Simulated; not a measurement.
**Molecular dynamics of SiH$_{5}$ (part 1 of 4)**

- system: SiH$_{5}$, multiplicity 2
- method: UKS r2SCAN-D4/def2-SVP

It belongs to a series of runs on one base structure; here: dynamics from the highest image of the converged band.

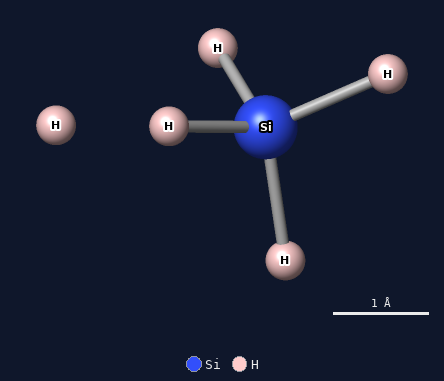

*The structure as given in the input (ball-and-stick view, seen at a tilt).*

### The input
```yaml
crystal:
  periodic: [false, false, false]
  atoms:
    - { symbol: Si, position_ang: [0.000293, 0.0, -0.064178] }
    - { symbol: H, position_ang: [0.000151, 0.0, 1.44346] }
    - { symbol: H, position_ang: [1.40893, 0.0, -0.555102] }
    - { symbol: H, position_ang: [-0.703955, 1.219869, -0.555302] }
    - { symbol: H, position_ang: [-0.703955, -1.219869, -0.555302] }
    - { symbol: H, position_ang: [-6.6e-05, 0.0, 3.207825] }
magnetization:
  spin_polarized: true
  initial_magnetization: 1
basis:
  gaussian: { orbitals: def2-SVP }
hamiltonian:
  xc: r2scan
  dispersion: d4
md:
  timestep: 0.5
  n_steps: 200
  ensemble: nve
  temperature: 300.0
  initial_velocities: maxwell_boltzmann
  seed: 3786
```

Hardware: 1 thread of Arm Neoverse V1, 24 GiB of memory available, shared host.

Launch command:
```bash
dft run input.yaml --threads 1 --pin off --max-ram 2048MiB --backend cpu --events-out ev --progress --plain --runs-dir out
```

### The program's output
```
Engine: dft, aarch64-unknown-linux-gnu
Functional definition: r2SCAN
  parameter k0 = 0.174
  parameter k1 = 0.065
  parameter a1 = 4.9479
  exchange = r2scan_x(k0 = k0, k1 = k1, a1 = a1)
  correlation = r2scan_c
486 factors; their error is unknown
mean field evaluation 1: about -7952.1783 eV, gradient 6.1e0 eV
mean field evaluation 2: about -7952.5121 eV, gradient 2.6e0 eV
mean field evaluation 4: about -7952.5787 eV, gradient 1.0e-1 eV
mean field evaluation 8: about -7952.5427 eV, gradient 1.3e-2 eV
mean field -7952.54271856 eV, -292.2505544802 hartree, gradient 4.8e-5 eV, S^2 0.751724; 0 other end points of the search recorded, 0 dependent functions left out
the calculation of the forces begins
reference -7952.54272931 eV, -292.2505548751 hartree; 10, 9 occupied and 33, 34 virtual orbitals, 486 factors
md step     0: t =     0.00 fs  T =   300.0 K  F+E_penalty+E_count = -7952.55696616 eV  E_kin = 0.155112 eV  conserved = -7952.40185416 eV  (26 SCF iters)
these checks for a lower state are left out or cut short: starts, cluster_reference, orbital_swaps, neighbouring_geometries, increment
486 factors; their error is unknown
mean field evaluation 16: about -7952.5749 eV, gradient 3.5e-1 eV
mean field -7952.53948999 eV, -292.2504358324 hartree, gradient 1.4e-5 eV, S^2 0.751665; 0 other end points of the search recorded, 0 dependent functions left out
the calculation of the forces begins
reference -7952.53950073 eV, -292.2504362270 hartree; 10, 9 occupied and 33, 34 virtual orbitals, 486 factors
md step     1: t =     0.50 fs  T =   293.8 K  F+E_penalty+E_count = -7952.55374588 eV  E_kin = 0.151911 eV  conserved = -7952.40183516 eV  (27 SCF iters)
[... from here on the SCF iterations and repeated set-up lines of each step are left out, up to the last step ...]
md step     2: t =     1.00 fs  T =   276.8 K  F+E_penalty+E_count = -7952.54489950 eV  E_kin = 0.143137 eV  conserved = -7952.40176297 eV  (27 SCF iters)
md step     3: t =     1.50 fs  T =   251.4 K  F+E_penalty+E_count = -7952.53161174 eV  E_kin = 0.129965 eV  conserved = -7952.40164653 eV  (28 SCF iters)
md step     4: t =     2.00 fs  T =   221.0 K  F+E_penalty+E_count = -7952.51575815 eV  E_kin = 0.114254 eV  conserved = -7952.40150421 eV  (28 SCF iters)
md step     5: t =     2.50 fs  T =   190.0 K  F+E_penalty+E_count = -7952.49960323 eV  E_kin = 0.098241 eV  conserved = -7952.40136268 eV  (22 SCF iters)
md step     6: t =     3.00 fs  T =   162.7 K  F+E_penalty+E_count = -7952.48538547 eV  E_kin = 0.084135 eV  conserved = -7952.40125006 eV  (22 SCF iters)
md step     7: t =     3.50 fs  T =   142.5 K  F+E_penalty+E_count = -7952.47488145 eV  E_kin = 0.073693 eV  conserved = -7952.40118893 eV  (22 SCF iters)
md step     8: t =     4.00 fs  T =   131.3 K  F+E_penalty+E_count = -7952.46905704 eV  E_kin = 0.067867 eV  conserved = -7952.40119003 eV  (21 SCF iters)
md step     9: t =     4.50 fs  T =   128.9 K  F+E_penalty+E_count = -7952.46790065 eV  E_kin = 0.066651 eV  conserved = -7952.40124927 eV  (24 SCF iters)
md step    10: t =     5.00 fs  T =   133.7 K  F+E_penalty+E_count = -7952.47048305 eV  E_kin = 0.069133 eV  conserved = -7952.40134965 eV  (24 SCF iters)
md step    11: t =     5.50 fs  T =   142.6 K  F+E_penalty+E_count = -7952.47521973 eV  E_kin = 0.073754 eV  conserved = -7952.40146605 eV  (28 SCF iters)
md step    12: t =     6.00 fs  T =   152.2 K  F+E_penalty+E_count = -7952.48025744 eV  E_kin = 0.078685 eV  conserved = -7952.40157274 eV  (29 SCF iters)
md step    13: t =     6.50 fs  T =   159.0 K  F+E_penalty+E_count = -7952.48387724 eV  E_kin = 0.082229 eV  conserved = -7952.40164851 eV  (29 SCF iters)
md step    14: t =     7.00 fs  T =   160.8 K  F+E_penalty+E_count = -7952.48482429 eV  E_kin = 0.083142 eV  conserved = -7952.40168228 eV  (29 SCF iters)
md step    15: t =     7.50 fs  T =   156.3 K  F+E_penalty+E_count = -7952.48250075 eV  E_kin = 0.080829 eV  conserved = -7952.40167145 eV  (28 SCF iters)
md step    16: t =     8.00 fs  T =   145.8 K  F+E_penalty+E_count = -7952.47701590 eV  E_kin = 0.075395 eV  conserved = -7952.40162108 eV  (29 SCF iters)
md step    17: t =     8.50 fs  T =   130.7 K  F+E_penalty+E_count = -7952.46911064 eV  E_kin = 0.067569 eV  conserved = -7952.40154139 eV  (28 SCF iters)
md step    18: t =     9.00 fs  T =   113.2 K  F+E_penalty+E_count = -7952.45999517 eV  E_kin = 0.058549 eV  conserved = -7952.40144657 eV  (28 SCF iters)
md step    19: t =     9.50 fs  T =    96.3 K  F+E_penalty+E_count = -7952.45113383 eV  E_kin = 0.049783 eV  conserved = -7952.40135071 eV  (27 SCF iters)
md step    20: t =    10.00 fs  T =    82.7 K  F+E_penalty+E_count = -7952.44401621 eV  E_kin = 0.042748 eV  conserved = -7952.40126776 eV  (25 SCF iters)
md step    21: t =    10.50 fs  T =    74.9 K  F+E_penalty+E_count = -7952.43993644 eV  E_kin = 0.038727 eV  conserved = -7952.40120899 eV  (25 SCF iters)
md step    22: t =    11.00 fs  T =    74.7 K  F+E_penalty+E_count = -7952.43981019 eV  E_kin = 0.038627 eV  conserved = -7952.40118272 eV  (25 SCF iters)
md step    23: t =    11.50 fs  T =    82.9 K  F+E_penalty+E_count = -7952.44404619 eV  E_kin = 0.042854 eV  conserved = -7952.40119225 eV  (25 SCF iters)
md step    24: t =    12.00 fs  T =    99.1 K  F+E_penalty+E_count = -7952.45249029 eV  E_kin = 0.051254 eV  conserved = -7952.40123613 eV  (25 SCF iters)
md step    25: t =    12.50 fs  T =   122.1 K  F+E_penalty+E_count = -7952.46444661 eV  E_kin = 0.063138 eV  conserved = -7952.40130859 eV  (23 SCF iters)
md step    26: t =    13.00 fs  T =   149.6 K  F+E_penalty+E_count = -7952.47877185 eV  E_kin = 0.077373 eV  conserved = -7952.40139897 eV  (24 SCF iters)
md step    27: t =    13.50 fs  T =   179.0 K  F+E_penalty+E_count = -7952.49403577 eV  E_kin = 0.092540 eV  conserved = -7952.40149566 eV  (28 SCF iters)
md step    28: t =    14.00 fs  T =   207.2 K  F+E_penalty+E_count = -7952.50871699 eV  E_kin = 0.107132 eV  conserved = -7952.40158493 eV  (29 SCF iters)
md step    29: t =    14.50 fs  T =   231.6 K  F+E_penalty+E_count = -7952.52141696 eV  E_kin = 0.119763 eV  conserved = -7952.40165388 eV  (28 SCF iters)
md step    30: t =    15.00 fs  T =   250.2 K  F+E_penalty+E_count = -7952.53105947 eV  E_kin = 0.129366 eV  conserved = -7952.40169338 eV  (28 SCF iters)
md step    31: t =    15.50 fs  T =   261.8 K  F+E_penalty+E_count = -7952.53704305 eV  E_kin = 0.135345 eV  conserved = -7952.40169759 eV  (28 SCF iters)
md step    32: t =    16.00 fs  T =   266.2 K  F+E_penalty+E_count = -7952.53932559 eV  E_kin = 0.137659 eV  conserved = -7952.40166692 eV  (28 SCF iters)
md step    33: t =    16.50 fs  T =   264.6 K  F+E_penalty+E_count = -7952.53841437 eV  E_kin = 0.136806 eV  conserved = -7952.40160851 eV  (28 SCF iters)
md step    34: t =    17.00 fs  T =   258.6 K  F+E_penalty+E_count = -7952.53525274 eV  E_kin = 0.133718 eV  conserved = -7952.40153466 eV  (28 SCF iters)
md step    35: t =    17.50 fs  T =   250.6 K  F+E_penalty+E_count = -7952.53101766 eV  E_kin = 0.129555 eV  conserved = -7952.40146218 eV  (29 SCF iters)
md step    36: t =    18.00 fs  T =   242.6 K  F+E_penalty+E_count = -7952.52685843 eV  E_kin = 0.125450 eV  conserved = -7952.40140797 eV  (28 SCF iters)
md step    37: t =    18.50 fs  T =   236.5 K  F+E_penalty+E_count = -7952.52363811 eV  E_kin = 0.122255 eV  conserved = -7952.40138360 eV  (23 SCF iters)
md step    38: t =    19.00 fs  T =   232.8 K  F+E_penalty+E_count = -7952.52174864 eV  E_kin = 0.120355 eV  conserved = -7952.40139315 eV  (24 SCF iters)
md step    39: t =    19.50 fs  T =   231.3 K  F+E_penalty+E_count = -7952.52104756 eV  E_kin = 0.119616 eV  conserved = -7952.40143170 eV  (23 SCF iters)
md step    40: t =    20.00 fs  T =   231.0 K  F+E_penalty+E_count = -7952.52093295 eV  E_kin = 0.119446 eV  conserved = -7952.40148687 eV  (25 SCF iters)
md step    41: t =    20.50 fs  T =   230.1 K  F+E_penalty+E_count = -7952.52052980 eV  E_kin = 0.118986 eV  conserved = -7952.40154426 eV  (28 SCF iters)
md step    42: t =    21.00 fs  T =   226.9 K  F+E_penalty+E_count = -7952.51892335 eV  E_kin = 0.117334 eV  conserved = -7952.40158954 eV  (28 SCF iters)
md step    43: t =    21.50 fs  T =   220.0 K  F+E_penalty+E_count = -7952.51538070 eV  E_kin = 0.113768 eV  conserved = -7952.40161294 eV  (28 SCF iters)
md step    44: t =    22.00 fs  T =   208.7 K  F+E_penalty+E_count = -7952.50950613 eV  E_kin = 0.107896 eV  conserved = -7952.40161010 eV  (29 SCF iters)
md step    45: t =    22.50 fs  T =   192.9 K  F+E_penalty+E_count = -7952.50131204 eV  E_kin = 0.099729 eV  conserved = -7952.40158273 eV  (28 SCF iters)
md step    46: t =    23.00 fs  T =   173.4 K  F+E_penalty+E_count = -7952.49120831 eV  E_kin = 0.089673 eV  conserved = -7952.40153569 eV  (28 SCF iters)
md step    47: t =    23.50 fs  T =   151.7 K  F+E_penalty+E_count = -7952.47993283 eV  E_kin = 0.078459 eV  conserved = -7952.40147409 eV  (29 SCF iters)
md step    48: t =    24.00 fs  T =   129.7 K  F+E_penalty+E_count = -7952.46844966 eV  E_kin = 0.067043 eV  conserved = -7952.40140657 eV  (30 SCF iters)
md step    49: t =    24.50 fs  T =   109.2 K  F+E_penalty+E_count = -7952.45781941 eV  E_kin = 0.056478 eV  conserved = -7952.40134172 eV  (28 SCF iters)
md step    50: t =    25.00 fs  T =    92.4 K  F+E_penalty+E_count = -7952.44906464 eV  E_kin = 0.047778 eV  conserved = -7952.40128681 eV  (29 SCF iters)
md step    51: t =    25.50 fs  T =    80.8 K  F+E_penalty+E_count = -7952.44304212 eV  E_kin = 0.041793 eV  conserved = -7952.40124911 eV  (29 SCF iters)
md step    52: t =    26.00 fs  T =    75.6 K  F+E_penalty+E_count = -7952.44032885 eV  E_kin = 0.039095 eV  conserved = -7952.40123382 eV  (29 SCF iters)
md step    53: t =    26.50 fs  T =    77.2 K  F+E_penalty+E_count = -7952.44114099 eV  E_kin = 0.039898 eV  conserved = -7952.40124291 eV  (28 SCF iters)
md step    54: t =    27.00 fs  T =    85.1 K  F+E_penalty+E_count = -7952.44530105 eV  E_kin = 0.044026 eV  conserved = -7952.40127539 eV  (30 SCF iters)
md step    55: t =    27.50 fs  T =    98.5 K  F+E_penalty+E_count = -7952.45226001 eV  E_kin = 0.050934 eV  conserved = -7952.40132624 eV  (29 SCF iters)
md step    56: t =    28.00 fs  T =   115.6 K  F+E_penalty+E_count = -7952.46117903 eV  E_kin = 0.059792 eV  conserved = -7952.40138656 eV  (29 SCF iters)
md step    57: t =    28.50 fs  T =   134.6 K  F+E_penalty+E_count = -7952.47106581 eV  E_kin = 0.069619 eV  conserved = -7952.40144660 eV  (29 SCF iters)
md step    58: t =    29.00 fs  T =   153.7 K  F+E_penalty+E_count = -7952.48094188 eV  E_kin = 0.079448 eV  conserved = -7952.40149413 eV  (28 SCF iters)
md step    59: t =    29.50 fs  T =   171.2 K  F+E_penalty+E_count = -7952.49002849 eV  E_kin = 0.088509 eV  conserved = -7952.40151926 eV  (28 SCF iters)
md step    60: t =    30.00 fs  T =   186.4 K  F+E_penalty+E_count = -7952.49791222 eV  E_kin = 0.096398 eV  conserved = -7952.40151372 eV  (28 SCF iters)
md step    61: t =    30.50 fs  T =   199.6 K  F+E_penalty+E_count = -7952.50466965 eV  E_kin = 0.103195 eV  conserved = -7952.40147415 eV  (28 SCF iters)
md step    62: t =    31.00 fs  T =   211.8 K  F+E_penalty+E_count = -7952.51091701 eV  E_kin = 0.109513 eV  conserved = -7952.40140354 eV  (29 SCF iters)
md step    63: t =    31.50 fs  T =   225.2 K  F+E_penalty+E_count = -7952.51776372 eV  E_kin = 0.116453 eV  conserved = -7952.40131077 eV  (30 SCF iters)
md step    64: t =    32.00 fs  T =   242.6 K  F+E_penalty+E_count = -7952.52666460 eV  E_kin = 0.125453 eV  conserved = -7952.40121197 eV  (30 SCF iters)
md step    65: t =    32.50 fs  T =   267.0 K  F+E_penalty+E_count = -7952.53917484 eV  E_kin = 0.138047 eV  conserved = -7952.40112771 eV  (30 SCF iters)
md step    66: t =    33.00 fs  T =   300.9 K  F+E_penalty+E_count = -7952.55664099 eV  E_kin = 0.155560 eV  conserved = -7952.40108140 eV  (31 SCF iters)
md step    67: t =    33.50 fs  T =   345.7 K  F+E_penalty+E_count = -7952.57985863 eV  E_kin = 0.178760 eV  conserved = -7952.40109860 eV  (30 SCF iters)
md step    68: t =    34.00 fs  T =   401.3 K  F+E_penalty+E_count = -7952.60871134 eV  E_kin = 0.207502 eV  conserved = -7952.40120949 eV  (31 SCF iters)
md step    69: t =    34.50 fs  T =   464.8 K  F+E_penalty+E_count = -7952.64176251 eV  E_kin = 0.240309 eV  conserved = -7952.40145389 eV  (30 SCF iters)
md step    70: t =    35.00 fs  T =   529.6 K  F+E_penalty+E_count = -7952.67573315 eV  E_kin = 0.273843 eV  conserved = -7952.40189053 eV  (29 SCF iters)
md step    71: t =    35.50 fs  T =   584.3 K  F+E_penalty+E_count = -7952.70472799 eV  E_kin = 0.302109 eV  conserved = -7952.40261905 eV  (31 SCF iters)
md step    72: t =    36.00 fs  T =   613.2 K  F+E_penalty+E_count = -7952.72014292 eV  E_kin = 0.317057 eV  conserved = -7952.40308616 eV  (30 SCF iters)
md step    73: t =    36.50 fs  T =   601.9 K  F+E_penalty+E_count = -7952.71484922 eV  E_kin = 0.311213 eV  conserved = -7952.40363649 eV  (30 SCF iters)
md step    74: t =    37.00 fs  T =   544.9 K  F+E_penalty+E_count = -7952.68498208 eV  E_kin = 0.281735 eV  conserved = -7952.40324754 eV  (30 SCF iters)
md step    75: t =    37.50 fs  T =   460.7 K  F+E_penalty+E_count = -7952.63987123 eV  E_kin = 0.238190 eV  conserved = -7952.40168112 eV  (30 SCF iters)
md step    76: t =    38.00 fs  T =   396.5 K  F+E_penalty+E_count = -7952.60491387 eV  E_kin = 0.204987 eV  conserved = -7952.39992718 eV  (29 SCF iters)
md step    77: t =    38.50 fs  T =   399.3 K  F+E_penalty+E_count = -7952.60619950 eV  E_kin = 0.206454 eV  conserved = -7952.39974509 eV  (28 SCF iters)
md step    78: t =    39.00 fs  T =   473.7 K  F+E_penalty+E_count = -7952.64629333 eV  E_kin = 0.244917 eV  conserved = -7952.40137675 eV  (30 SCF iters)
md step    79: t =    39.50 fs  T =   576.2 K  F+E_penalty+E_count = -7952.70110776 eV  E_kin = 0.297932 eV  conserved = -7952.40317539 eV  (29 SCF iters)
md step    80: t =    40.00 fs  T =   655.0 K  F+E_penalty+E_count = -7952.74249717 eV  E_kin = 0.338640 eV  conserved = -7952.40385728 eV  (29 SCF iters)
md step    81: t =    40.50 fs  T =   684.7 K  F+E_penalty+E_count = -7952.75747037 eV  E_kin = 0.354002 eV  conserved = -7952.40346808 eV  (30 SCF iters)
md step    82: t =    41.00 fs  T =   669.4 K  F+E_penalty+E_count = -7952.74892515 eV  E_kin = 0.346131 eV  conserved = -7952.40279397 eV  (29 SCF iters)
md step    83: t =    41.50 fs  T =   625.9 K  F+E_penalty+E_count = -7952.72570664 eV  E_kin = 0.323610 eV  conserved = -7952.40209665 eV  (30 SCF iters)
md step    84: t =    42.00 fs  T =   572.0 K  F+E_penalty+E_count = -7952.69734267 eV  E_kin = 0.295737 eV  conserved = -7952.40160594 eV  (29 SCF iters)
md step    85: t =    42.50 fs  T =   522.5 K  F+E_penalty+E_count = -7952.67143103 eV  E_kin = 0.270164 eV  conserved = -7952.40126689 eV  (30 SCF iters)
md step    86: t =    43.00 fs  T =   487.9 K  F+E_penalty+E_count = -7952.65329028 eV  E_kin = 0.252279 eV  conserved = -7952.40101096 eV  (29 SCF iters)
md step    87: t =    43.50 fs  T =   476.1 K  F+E_penalty+E_count = -7952.64695775 eV  E_kin = 0.246145 eV  conserved = -7952.40081307 eV  (30 SCF iters)
md step    88: t =    44.00 fs  T =   493.1 K  F+E_penalty+E_count = -7952.65558629 eV  E_kin = 0.254929 eV  conserved = -7952.40065763 eV  (31 SCF iters)
md step    89: t =    44.50 fs  T =   543.5 K  F+E_penalty+E_count = -7952.68159118 eV  E_kin = 0.280986 eV  conserved = -7952.40060551 eV  (31 SCF iters)
md step    90: t =    45.00 fs  T =   628.3 K  F+E_penalty+E_count = -7952.72571919 eV  E_kin = 0.324877 eV  conserved = -7952.40084185 eV  (30 SCF iters)
md step    91: t =    45.50 fs  T =   739.9 K  F+E_penalty+E_count = -7952.78430530 eV  E_kin = 0.382561 eV  conserved = -7952.40174467 eV  (30 SCF iters)
md step    92: t =    46.00 fs  T =   855.2 K  F+E_penalty+E_count = -7952.84509955 eV  E_kin = 0.442198 eV  conserved = -7952.40290151 eV  (30 SCF iters)
md step    93: t =    46.50 fs  T =   935.3 K  F+E_penalty+E_count = -7952.88891054 eV  E_kin = 0.483580 eV  conserved = -7952.40533075 eV  (29 SCF iters)
md step    94: t =    47.00 fs  T =   927.3 K  F+E_penalty+E_count = -7952.88656965 eV  E_kin = 0.479440 eV  conserved = -7952.40712973 eV  (29 SCF iters)
md step    95: t =    47.50 fs  T =   802.5 K  F+E_penalty+E_count = -7952.82056877 eV  E_kin = 0.414927 eV  conserved = -7952.40564136 eV  (29 SCF iters)
md step    96: t =    48.00 fs  T =   627.2 K  F+E_penalty+E_count = -7952.72427964 eV  E_kin = 0.324269 eV  conserved = -7952.40001050 eV  (26 SCF iters)
md step    97: t =    48.50 fs  T =   557.8 K  F+E_penalty+E_count = -7952.68468382 eV  E_kin = 0.288400 eV  conserved = -7952.39628388 eV  (30 SCF iters)
md step    98: t =    49.00 fs  T =   685.3 K  F+E_penalty+E_count = -7952.75443979 eV  E_kin = 0.354305 eV  conserved = -7952.40013488 eV  (30 SCF iters)
md step    99: t =    49.50 fs  T =   914.2 K  F+E_penalty+E_count = -7952.87870590 eV  E_kin = 0.472674 eV  conserved = -7952.40603189 eV  (29 SCF iters)
md step   100: t =    50.00 fs  T =  1081.4 K  F+E_penalty+E_count = -7952.96687838 eV  E_kin = 0.559111 eV  conserved = -7952.40776754 eV  (29 SCF iters)
md step   101: t =    50.50 fs  T =  1115.5 K  F+E_penalty+E_count = -7952.98281116 eV  E_kin = 0.576767 eV  conserved = -7952.40604449 eV  (29 SCF iters)
md step   102: t =    51.00 fs  T =  1046.1 K  F+E_penalty+E_count = -7952.94432410 eV  E_kin = 0.540853 eV  conserved = -7952.40347111 eV  (31 SCF iters)
md step   103: t =    51.50 fs  T =   934.0 K  F+E_penalty+E_count = -7952.88487681 eV  E_kin = 0.482899 eV  conserved = -7952.40197778 eV  (31 SCF iters)
md step   104: t =    52.00 fs  T =   831.2 K  F+E_penalty+E_count = -7952.83042203 eV  E_kin = 0.429776 eV  conserved = -7952.40064555 eV  (31 SCF iters)
md step   105: t =    52.50 fs  T =   775.4 K  F+E_penalty+E_count = -7952.80092939 eV  E_kin = 0.400930 eV  conserved = -7952.39999968 eV  (30 SCF iters)
md step   106: t =    53.00 fs  T =   787.1 K  F+E_penalty+E_count = -7952.80686932 eV  E_kin = 0.406976 eV  conserved = -7952.39989380 eV  (30 SCF iters)
md step   107: t =    53.50 fs  T =   869.0 K  F+E_penalty+E_count = -7952.84976183 eV  E_kin = 0.449296 eV  conserved = -7952.40046606 eV  (31 SCF iters)
md step   108: t =    54.00 fs  T =  1002.4 K  F+E_penalty+E_count = -7952.92023863 eV  E_kin = 0.518281 eV  conserved = -7952.40195770 eV  (29 SCF iters)
md step   109: t =    54.50 fs  T =  1145.6 K  F+E_penalty+E_count = -7952.99643675 eV  E_kin = 0.592300 eV  conserved = -7952.40413656 eV  (31 SCF iters)
md step   110: t =    55.00 fs  T =  1232.0 K  F+E_penalty+E_count = -7953.04436235 eV  E_kin = 0.636976 eV  conserved = -7952.40738664 eV  (29 SCF iters)
```

Cost: the r2SCAN-D4/def2-SVP dynamics run behind this (6 atoms in its input) took 6.2 min of wall time on one thread of Arm Neoverse V1. The machine was shared, and the program was a development build.
